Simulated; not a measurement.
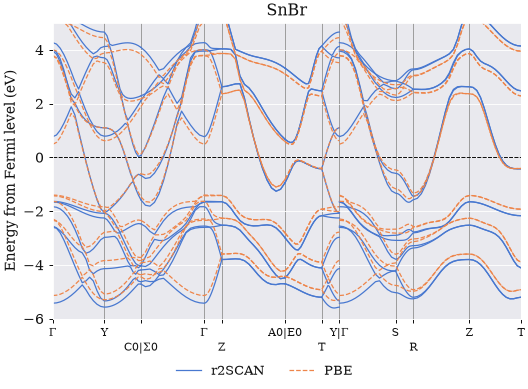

Band structures of SnBr, space group Ama2, 4 atoms in the cell, by two methods on the same cell. Each is counted from its own Fermi level.

### What changes from one method to the other?

Both give a metal. The 4 bands that come within 1 eV of the Fermi level differ by 0.14 eV on average and by 0.28 eV at most (between Γ and Z).

Settings. r2SCAN: DFT r2SCAN, scalar-relativistic, plane waves, PAW, no spin polarisation, 6×14×14 k mesh, 500 eV cutoff, Gaussian smearing of 0.1 eV. PBE: DFT PBE, scalar-relativistic, plane waves, PAW, no spin polarisation, 6×14×14 k mesh, 420 eV cutoff, Gaussian smearing of 0.1 eV.

The structure is an invented one, so it need not be a known or stable phase.

Wall times with 4 atoms in the input: PBE single point, 4.8 min; r2SCAN single point, 9.1 min. They ran on one thread of Arm Neoverse V2. The times give a sense of scale, and aren't a controlled comparison. The hosts were shared, and the program was a development build.
